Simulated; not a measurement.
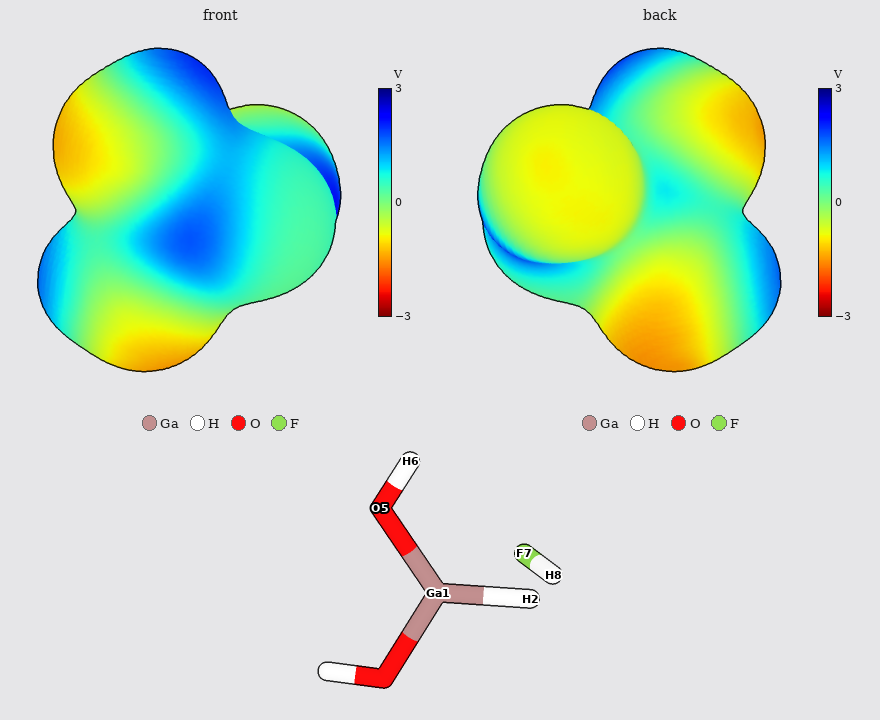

GaH3O2···HF. The electrostatic potential painted on the density surface at 0.001 e/bohr³, seen from the front and from behind; red is negative and blue positive. The bare structure is drawn below in the same view.

The calculation used RKS PBE0-D4/def2-SVP.

```xyz
8

Ga    0.0660   -0.3975    0.1106
H    -0.0424   -0.2140    1.6644
O     1.6847   -0.5403   -0.5971
H     1.6893   -0.6468   -1.5544
O    -1.2939   -0.5851   -1.0168
H    -2.1649   -0.4704   -0.6259
F    -0.0466    2.3213    1.0938
H     0.0356    1.6458    1.7212
```

Which sites attract a positive test charge, and which a negative one?

A positive charge is drawn to the negative regions and a negative charge to the positive ones. The most negative region (about −1.5 V) lies over O3, the most positive (about +2.1 V) over H8. O3 is a likely acceptor of a hydrogen bond.

Run time: the PBE0-D4/def2-SVP relaxation behind this (8 atoms in its input) took 27 s (wall time) on 2 threads of AMD EPYC 7R43 (Zen 3), with a peak memory of 0.21 GiB. The host was shared with other jobs. The program was a development build.
